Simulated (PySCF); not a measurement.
# One shape, several levels: C3H2F4 (SMILES F/C=C/C(F)(F)F)

We compute a comparison of 6 runs (HF/3-21G, B2PLYP/6-31G*, B3LYP/6-31G*, wB97M-V/6-31G*, wB97X/6-31G*, SCS-MP2/6-31G*) of C3H2F4. Input form: a Python script.

The calculation is run with PySCF 2.14.0.

3 further runs of the same task are left out: 3 set aside as unsound or not needed.

## Step 1: Starting point

C3H2F4: 9 atoms, total charge 0, spin state singlet. SMILES: `F/C=C/C(F)(F)F`. The C2–H8 distance was set to 1.625 Å, away from the relaxed value. At this shape a bond of the SMILES string is far longer than usual.

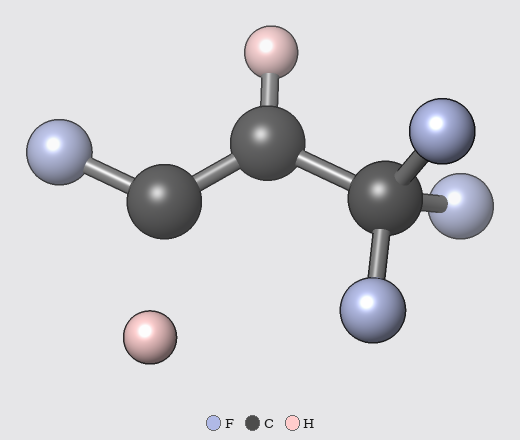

The structure, seen from a chosen angle (fluorine light blue, carbon dark grey, hydrogen pink).

## Step 2: The energy at HF/3-21G (run 1)

Contents of input.py:

```python
from pyscf import gto, scf

system = gto.M(
    atom='''
F      0.251385    -1.947177     1.826669
C      0.213615    -1.045117     0.856249
C     -0.584265     0.002893     0.919149
C     -0.627905     1.014583    -0.167311
F     -1.858195     1.111933    -0.691761
F     -0.308085     2.233693     0.290509
F      0.212095     0.732513    -1.170781
H      1.230340    -1.380110    -0.366320
H     -1.240245     0.170093     1.763739
''',
    spin=0,
    basis='3-21g',
    verbose=3,
    max_memory=1860,
)

calc0 = scf.RHF(system)
calc0.conv_tol = 1e-10
calc0.kernel()
if not calc0.converged:
    calc0 = calc0.newton().run(calc0.mo_coeff, calc0.mo_occ)

energy = calc0.e_tot
print('E = %.10f Eh' % energy)
```

The run is started by

```bash
$ OMP_NUM_THREADS=1 python input.py
```

Standard output:

```text
converged SCF energy = -509.635840231853
E = -509.6358402319 Eh
```

Wall time 1.8 s (1 thread of Intel Xeon at 2.70GHz, shared host); peak memory 0.12 GiB.

## Step 3: A single-point energy at B2PLYP/6-31G(d) (spherical functions) (run 2)

Contents of input.py:

```python
from pyscf import gto, dft, mp

molecule = gto.M(
    atom=[
    ('F', (0.251385, -1.947177, 1.826669)),
    ('C', (0.213615, -1.045117, 0.856249)),
    ('C', (-0.584265, 0.002893, 0.919149)),
    ('C', (-0.627905, 1.014583, -0.167311)),
    ('F', (-1.858195, 1.111933, -0.691761)),
    ('F', (-0.308085, 2.233693, 0.290509)),
    ('F', (0.212095, 0.732513, -1.170781)),
    ('H', (1.230340, -1.380110, -0.366320)),
    ('H', (-1.240245, 0.170093, 1.763739)),
],
    max_memory=1860,
    basis='6-31g*',
    charge=0,
    verbose=3,
)

mf = dft.RKS(molecule)
mf.xc = '0.53*HF + 0.47*B88, 0.73*LYP'
mf.conv_tol = 1e-10
mf.grids.level = 5
mf.kernel()
if not mf.converged:
    mf = mf.newton().run(mf.mo_coeff, mf.mo_occ)

pt = mp.MP2(mf, frozen=7).run()
energy = mf.e_tot + 0.27 * pt.e_corr
print('PT2 part  %.8f' % (0.27 * pt.e_corr))
print('E = %.10f Eh' % energy)
```

The run is started by

```bash
$ OMP_NUM_THREADS=1 python input.py
```

Standard output:

```text
converged SCF energy = -513.995662602436
E(RMP2) = -515.285785201357  E_corr = -1.29012259892131
E(SCS-RMP2) = -515.23684613651  E_corr = -1.24118353407408
PT2 part  -0.34833310
E = -514.3439957041 Eh
```

It took 26 s on 1 thread of Intel Xeon at 2.70GHz, shared host; peak memory 0.54 GiB.

## Step 4: The energy at B3LYP/6-31G(d) (spherical functions) (run 3)

Contents of input.py:

```python
from pyscf import gto, dft

mol = gto.Mole()
mol.atom = [
    ('F', (0.251385, -1.947177, 1.826669)),
    ('C', (0.213615, -1.045117, 0.856249)),
    ('C', (-0.584265, 0.002893, 0.919149)),
    ('C', (-0.627905, 1.014583, -0.167311)),
    ('F', (-1.858195, 1.111933, -0.691761)),
    ('F', (-0.308085, 2.233693, 0.290509)),
    ('F', (0.212095, 0.732513, -1.170781)),
    ('H', (1.230340, -1.380110, -0.366320)),
    ('H', (-1.240245, 0.170093, 1.763739)),
]
mol.charge = 0
mol.spin = 0
mol.basis = '6-31g*'
mol.max_memory = 1860
mol.verbose = 3
mol.build()

myscf = dft.RKS(mol)
myscf.xc = 'b3lyp'
myscf.conv_tol = 1e-10
myscf.grids.level = 5
myscf.kernel()
if not myscf.converged:
    myscf = myscf.newton().run(myscf.mo_coeff, myscf.mo_occ)

etot = myscf.e_tot
print(f'total energy: {etot:.8f} hartree')
```

The run is started by

```bash
$ OMP_NUM_THREADS=1 python input.py
```

Standard output:

```text
converged SCF energy = -514.770704575158
total energy: -514.77070458 hartree
```

Wall time 29 s (1 thread of Intel Xeon at 2.70GHz, shared host); peak memory 0.54 GiB.

Runs 4 to 5 aren't shown in full; the table further down has their settings and results.

## Step 5: A single-point energy at SCS-MP2/6-31G(d) (spherical functions) (run 6)

Contents of run.py:

```python
from pyscf import gto, mp

molecule = gto.M(
    atom='''
F    0.251385  -1.947177   1.826669
C    0.213615  -1.045117   0.856249
C   -0.584265   0.002893   0.919149
C   -0.627905   1.014583  -0.167311
F   -1.858195   1.111933  -0.691761
F   -0.308085   2.233693   0.290509
F    0.212095   0.732513  -1.170781
H    1.230340  -1.380110  -0.366320
H   -1.240245   0.170093   1.763739
''',
    max_memory=1860,
    basis='6-31g*',
    verbose=3,
    spin=0,
)

mf = molecule.RHF()
mf.conv_tol = 1e-10
mf.kernel()
if not mf.converged:
    mf = mf.newton().run(mf.mo_coeff, mf.mo_occ)

pt = mp.MP2(mf, frozen=7).run()
energy = mf.e_tot + 1.2 * pt.e_corr_os + pt.e_corr_ss / 3
print(f'total energy: {energy:.8f} hartree')
```

The run is started by

```bash
$ OMP_NUM_THREADS=1 python run.py
```

Standard output:

```text
converged SCF energy = -512.402456654832
E(RMP2) = -513.460235756785  E_corr = -1.05777910195337
E(SCS-RMP2) = -513.420228895001  E_corr = -1.01777224016953
total energy: -513.42022890 hartree
```

Run time: 3.3 s. Hardware: 1 thread of Intel Xeon at 2.70GHz, shared host; peak memory 0.3 GiB.

## Step 6: The series

```csv
run,level,frozen core orbitals,integration grid,energy (Eh),dipole moment (D) of the reference,HOMO energy (eV),LUMO energy (eV),wall time
1,HF/3-21G,–,–,-509.635840,1.45,-11.66,2.97,1.8 s
2,B2PLYP/6-31G* (spherical functions),7,5,-514.343996,1.19,-9.45,0.54,26 s
3,B3LYP/6-31G* (spherical functions),–,5,-514.770705,1.16,-7.99,-1.10,29 s
4,wB97M-V/6-31G* (spherical functions),–,5,-514.642412,1.18,-10.54,1.34,2.5 min
5,wB97X/6-31G* (spherical functions),–,5,-514.661806,1.17,-10.69,1.51,43 s
6,SCS-MP2/6-31G* (spherical functions),7,–,-513.420229,1.23,-11.41,2.96,3.3 s
```

## Step 7: What came out

| quantity | value |
| --- | --- |
| run 6: total energy | -513.42023 Eh |
| run 6: dipole moment (Hartree–Fock density) | 1.23 D |
| run 6: HOMO energy (Hartree–Fock orbitals) | -11.41 eV |
| run 6: LUMO energy (Hartree–Fock orbitals) | 2.96 eV |
| run 6: HOMO–LUMO gap (Hartree–Fock orbitals) | 14.37 eV |
| run 6: correlation energy (7 core orbitals frozen) | -1017.8 mEh |

**Reading.** Over runs 1, 2, 3, 4, 5 the dipole moment (its size) runs from 1.16 D (B3LYP/6-31G*) to 1.45 D (HF/3-21G). The two ends differ in method and basis. Over runs 1, 2, 3, 4, 5 the HOMO–LUMO gap runs from 6.89 eV (B3LYP/6-31G*) to 14.63 eV (HF/3-21G). Totals of different functionals can't be ranked against each other. All runs together took 4.2 min, the longest 2.5 min.
